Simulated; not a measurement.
# BFH2: molecular dynamics

The plan is to follow the molecule's vibrations and see whether its bonds hold. The start is relaxed first. Runs: 150 steps of 0.25 fs under a Nosé-Hoover thermostat at 300 K; 150 steps of 1 fs under a Nosé-Hoover thermostat at 500 K. SMILES of the start: BF.

Program: an electronic-structure code. Level of theory: RKS PBE0-D4/def2-SVP. These are calculated values, not measurements.

## Step 1: The starting structure

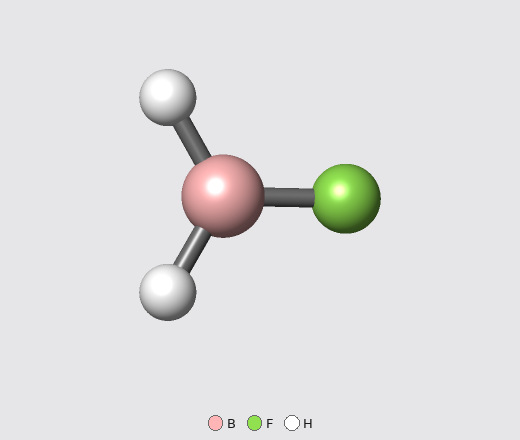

Start, viewed from a chosen angle; boron pink, fluorine green, hydrogen white.

Coordinates:

```xyz
4

B     0.0000    0.0000    0.0000
F     0.0000    0.0000    1.3200
H     1.0305    0.0000   -0.5950
H    -1.0305    0.0000   -0.5950
```

## Step 2: Preparing the start

File input.yaml:

```yaml
crystal:
  periodic: [false, false, false]
  atoms:
    - { symbol: B, position_ang: [0.0, 0.0, 0.0] }
    - { symbol: F, position_ang: [0.0, 0.0, 1.32] }
    - { symbol: H, position_ang: [1.0305, 0.0, -0.595] }
    - { symbol: H, position_ang: [-1.0305, 0.0, -0.595] }
basis:
  gaussian: { orbitals: def2-SVP }
hamiltonian:
  xc: pbe0
  dispersion: d4
relax:
  f_tol: 0.02
  max_steps: 40
```

On the command line:

```
> dft run input.yaml --threads 1 --pin off --max-ram 2048MiB --backend cpu --events-out ev --progress --plain --runs-dir out
```

Standard output, cut to the lines that bear on the results:

```text
Warning: RAYON_NUM_THREADS=1 ignored (pool sized by the plan → 1); use --threads N
[...]
Functional definition: PBE0
[...]
411 factors; integrals over basis functions are off by at most 5.8e-4 eV
[...]
mean field -3420.13975719 eV, -125.6878178229 hartree, gradient 5.7e-5 eV, S^2 0.000000; 0 other end points of the search recorded, 0 dependent functions left out
[...]
reference -3420.13977521 eV, -125.6878184849 hartree; 8, 8 occupied and 30, 30 virtual orbitals, 411 factors
relax step   1: F+E_penalty+E_count = -3420.15697986 eV  Δ(F+E_penalty+E_count) = +0.000e0 eV  max|allowed force component| = 5.656e-1 eV/Å  Δτ_max = 0.0000 Å  (21 SCF iters, accepted)
[...]
relax step   2: F+E_penalty+E_count = -3420.17772996 eV  Δ(F+E_penalty+E_count) = -2.075e-2 eV  max|allowed force component| = 1.303e-1 eV/Å  Δτ_max = 0.0311 Å  (22 SCF iters, accepted)
[...]
relax step   3: F+E_penalty+E_count = -3420.17925925 eV  Δ(F+E_penalty+E_count) = -1.529e-3 eV  max|allowed force component| = 1.681e-2 eV/Å  Δτ_max = 0.0118 Å  (20 SCF iters, accepted)
411 factors; integrals over basis functions are off by at most 5.8e-4 eV
[...]
mean field -3420.16201538 eV, -125.6886357963 hartree, gradient 1.5e-5 eV, S^2 0.000000; 1 other end points of the search recorded, 0 dependent functions left out
[...]
reference -3420.16203343 eV, -125.6886364596 hartree; 8, 8 occupied and 30, 30 virtual orbitals, 411 factors
Total energy: -3420.17927730 eV, -125.6892701599 hartree
Atom 0 at    -0.000000    -0.000000    -0.014524 Å, force    -0.000000    -0.000000    -0.014060 eV/Å
Atom 1 at     0.000000     0.000000     1.301103 Å, force    -0.000000     0.000000     0.016814 eV/Å
Atom 2 at     1.069883     0.000000    -0.578289 Å, force    -0.001445     0.000000    -0.001377 eV/Å
Atom 3 at    -1.069883     0.000000    -0.578289 Å, force     0.001445     0.000000    -0.001377 eV/Å
Dipole moment:    -0.000000    -0.000000    -0.120353 e Å
```

It took 2.6 s on 1 thread of Arm Neoverse V1, shared host; peak memory 0.094 GiB.

Relaxation path:

```
step  energy from step 1 (eV)  largest force component (eV/Å)
   1                   0.0000                          0.5656
   2                  -0.0207                          0.1303
   3                  -0.0223                          0.0168
```

Step 1 is the start.

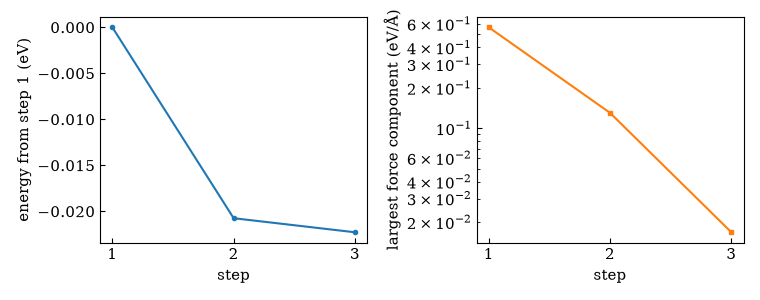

How energy and force went from step to step.

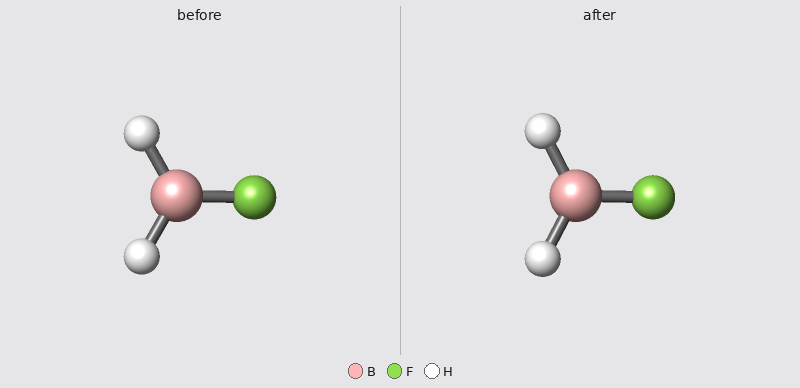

The structure before (left) and after (right), drawn at the same scale.

After: Bond lengths: B1–F2 1.316 Å, B1–H3 1.209 Å, B1–H4 1.209 Å. Angles: F2–B1–H3 117.8°, F2–B1–H4 117.8°, H3–B1–H4 124.4°.

## Step 3: Run 1

150 steps of 0.25 fs under a Nosé-Hoover thermostat at 300 K, from the relaxed start.

File input.yaml:

```yaml
crystal:
  periodic: [false, false, false]
  atoms:
    - { symbol: B, position_ang: [0.0, 0.0, -0.014524] }
    - { symbol: F, position_ang: [0.0, 0.0, 1.301103] }
    - { symbol: H, position_ang: [1.069883, 0.0, -0.578289] }
    - { symbol: H, position_ang: [-1.069883, 0.0, -0.578289] }
basis:
  gaussian: { orbitals: def2-SVP }
hamiltonian:
  xc: pbe0
  dispersion: d4
md:
  timestep: 0.25
  n_steps: 150
  ensemble: nvt_nose_hoover
  temperature: 300.0
  initial_velocities: maxwell_boltzmann
  seed: 617425
```

On the command line:

```
> dft run input.yaml --threads 1 --pin off --max-ram 2048MiB --backend cpu --events-out ev --progress --plain --runs-dir out
```

Standard output, cut to the lines that bear on the results:

```text
Warning: RAYON_NUM_THREADS=1 ignored (pool sized by the plan → 1); use --threads N
[...]
Functional definition: PBE0
[...]
411 factors; integrals over basis functions are off by at most 5.8e-4 eV
[...]
mean field -3420.16201538 eV, -125.6886357961 hartree, gradient 5.7e-5 eV, S^2 0.000000; 0 other end points of the search recorded, 0 dependent functions left out
[...]
reference -3420.16203343 eV, -125.6886364595 hartree; 8, 8 occupied and 30, 30 virtual orbitals, 411 factors
md step     0: t =     0.00 fs  T =   300.0 K  F+E_penalty+E_count = -3420.17925924 eV  E_kin = 0.077556 eV  conserved = -3420.10170324 eV  (21 SCF iters)
[...]
md step    19: t =     4.75 fs  T =    90.4 K  F+E_penalty+E_count = -3420.12499502 eV  E_kin = 0.023372 eV  conserved = -3420.10163937 eV  (16 SCF iters)
[...]
md step    38: t =     9.50 fs  T =    78.2 K  F+E_penalty+E_count = -3420.12176740 eV  E_kin = 0.020228 eV  conserved = -3420.10160609 eV  (16 SCF iters)
[...]
md step    57: t =    14.25 fs  T =   246.9 K  F+E_penalty+E_count = -3420.16507260 eV  E_kin = 0.063838 eV  conserved = -3420.10165494 eV  (20 SCF iters)
[...]
md step    74: t =    18.50 fs  T =   125.7 K  F+E_penalty+E_count = -3420.13343901 eV  E_kin = 0.032496 eV  conserved = -3420.10166209 eV  (19 SCF iters)
md step    75: t =    18.75 fs  T =   115.5 K  F+E_penalty+E_count = -3420.13079586 eV  E_kin = 0.029870 eV  conserved = -3420.10165891 eV  (20 SCF iters)
```

## Step 4: More of the same log: dynamics from the start

The log, continued, cut to the lines that bear on the results:

```text
md step    76: t =    19.00 fs  T =   104.5 K  F+E_penalty+E_count = -3420.12791509 eV  E_kin = 0.027007 eV  conserved = -3420.10165421 eV  (19 SCF iters)
[...]
md step    94: t =    23.50 fs  T =   127.7 K  F+E_penalty+E_count = -3420.13375500 eV  E_kin = 0.033008 eV  conserved = -3420.10164556 eV  (19 SCF iters)
[...]
md step   112: t =    28.00 fs  T =   206.1 K  F+E_penalty+E_count = -3420.15335833 eV  E_kin = 0.053277 eV  conserved = -3420.10162642 eV  (20 SCF iters)
[...]
md step   130: t =    32.50 fs  T =   119.2 K  F+E_penalty+E_count = -3420.13022322 eV  E_kin = 0.030809 eV  conserved = -3420.10163605 eV  (19 SCF iters)
[...]
md step   148: t =    37.00 fs  T =   138.3 K  F+E_penalty+E_count = -3420.13485342 eV  E_kin = 0.035760 eV  conserved = -3420.10166660 eV  (19 SCF iters)
[...]
md step   149: t =    37.25 fs  T =   145.2 K  F+E_penalty+E_count = -3420.13660048 eV  E_kin = 0.037542 eV  conserved = -3420.10166848 eV  (20 SCF iters)
[...]
md step   150: t =    37.50 fs  T =   150.6 K  F+E_penalty+E_count = -3420.13794252 eV  E_kin = 0.038922 eV  conserved = -3420.10166831 eV  (20 SCF iters)
Total energy: -3420.13796060 eV, -125.6877517993 hartree
Atom 0 at    -0.002204    -0.005287    -0.001974 Å, force     0.213982     0.286507    -0.861986 eV/Å
Atom 1 at     0.000856     0.000474     1.287440 Å, force    -0.039540    -0.087323     1.504008 eV/Å
Atom 2 at     1.096921     0.023971    -0.513455 Å, force    -0.192622    -0.101367    -0.303933 eV/Å
Atom 3 at    -1.089418     0.023785    -0.520200 Å, force     0.018180    -0.097817    -0.338089 eV/Å
Dipole moment:    -0.004612    -0.011653    -0.102768 e Å
```

Run time: 69 s. Hardware: 1 thread of Arm Neoverse V1, shared host; peak memory 0.077 GiB.

## Step 5: Frames and traces

The trajectory, every 11 steps (energies from step 0):

```
time (fs)  T (K)  potential energy change (meV/atom)  conserved energy change (meV/atom)
      0.0    300                                 0.0                                0.00
      2.8    155                                 9.4                                0.02
      5.5     82                                14.1                                0.01
      8.2     39                                16.9                                0.02
     11.0    192                                 7.0                                0.01
     13.8    266                                 2.3                                0.01
     16.5    172                                 8.4                                0.02
     19.2     93                                13.6                                0.01
     22.0     40                                17.1                                0.03
     24.8    204                                 6.5                                0.01
     27.5    210                                 6.2                                0.02
     30.2    213                                 6.1                                0.01
     33.0     91                                14.1                                0.02
     35.8     89                                14.3                                0.02
     37.5    151                                10.3                                0.01
```

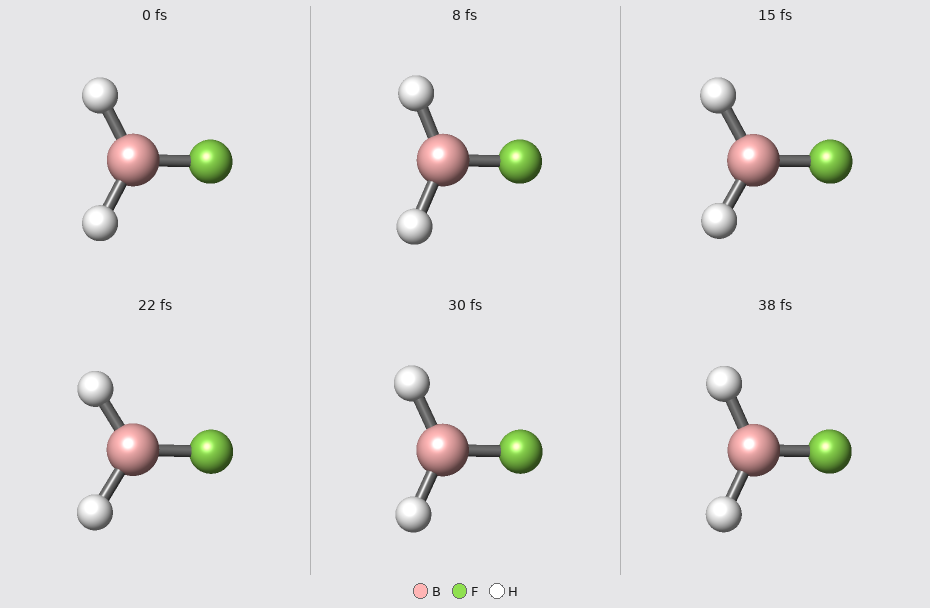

Six frames of the run, seen from a chosen angle. Sticks join atoms within a bonding distance in each frame.

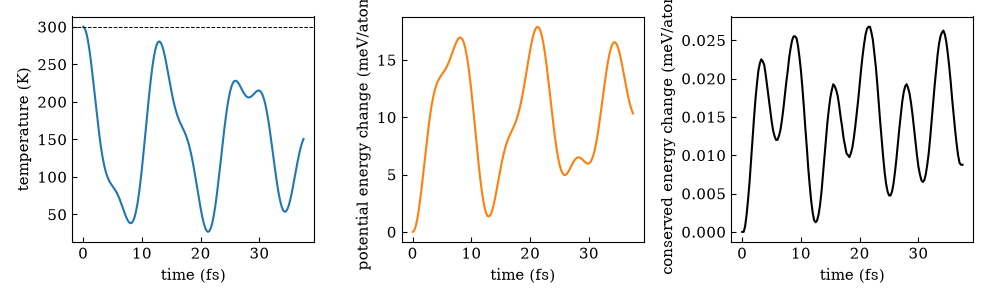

Traces against time; each panel has its own scale. The dashed line is the set temperature.

## Step 6: Snapshots as a file

Positions (Å) and forces (eV/Å):

```xyz
4
time_fs=4.8 T=90 dE=0.0543
B    -0.004   -0.005   -0.018    0.768    0.236    0.439
F     0.001    0.001    1.294   -0.049   -0.074    0.492
H     1.122    0.018   -0.498   -0.523   -0.087   -0.332
H    -1.093    0.019   -0.500   -0.196   -0.075   -0.599
4
time_fs=9.5 T=78 dE=0.0575
B     0.002   -0.005   -0.013   -0.977    0.267   -0.005
F     0.001    0.001    1.293   -0.077   -0.081    0.693
H     1.092    0.020   -0.491    0.232   -0.082   -0.634
H    -1.129    0.022   -0.527    0.822   -0.104   -0.053
4
time_fs=14.0 T=257 dE=0.0115
B    -0.004   -0.001   -0.009    0.848    0.068   -0.344
F     0.001    0.000    1.299   -0.024   -0.021    0.342
H     1.077    0.005   -0.588   -0.299   -0.026    0.207
H    -1.046    0.006   -0.578   -0.525   -0.021   -0.206
4
time_fs=18.8 T=116 dE=0.0485
B     0.001    0.004   -0.012   -0.140   -0.190   -0.476
F     0.000   -0.001    1.308    0.017    0.055   -0.427
H     1.024   -0.015   -0.658    0.281    0.067    0.425
H    -1.031   -0.015   -0.656   -0.157    0.069    0.478
4
time_fs=23.5 T=128 dE=0.0455
B     0.004    0.006   -0.022   -0.728   -0.283    0.242
F    -0.001   -0.001    1.312    0.054    0.083   -0.986
H     1.025   -0.021   -0.647    0.463    0.093    0.209
H    -1.055   -0.022   -0.647    0.210    0.107    0.535
4
time_fs=28.0 T=206 dE=0.0259
B    -0.002    0.003   -0.027    1.020   -0.137    0.917
F    -0.001   -0.001    1.307    0.066    0.043   -0.703
H     1.096   -0.011   -0.589   -0.538    0.053    0.209
H    -1.061   -0.009   -0.550   -0.548    0.042   -0.423
4
time_fs=32.8 T=105 dE=0.0528
B     0.003   -0.002   -0.017   -0.875    0.137    0.293
F     0.000    0.000    1.295    0.019   -0.042    0.482
H     1.095    0.011   -0.501    0.144   -0.043   -0.572
H    -1.129    0.012   -0.508    0.713   -0.052   -0.204
4
time_fs=37.5 T=151 dE=0.0413
B    -0.002   -0.005   -0.002    0.214    0.286   -0.862
F     0.001    0.001    1.287   -0.040   -0.087    1.504
H     1.097    0.024   -0.513   -0.193   -0.101   -0.304
H    -1.089    0.024   -0.520    0.018   -0.098   -0.338
```

On run 1: Against a set 300 K the second half averages 135 K with a spread of 68 K; 11 meV/atom has gone into potential energy, and a thermostat that acts over some 100 fs has not made it up in 38 fs. The conserved energy strays from its start by at most 0.03 meV/atom, 0.3 % of the mean kinetic energy, which is good for a step of 0.25 fs. The bonds all hold.

[end of part 1 of 2]
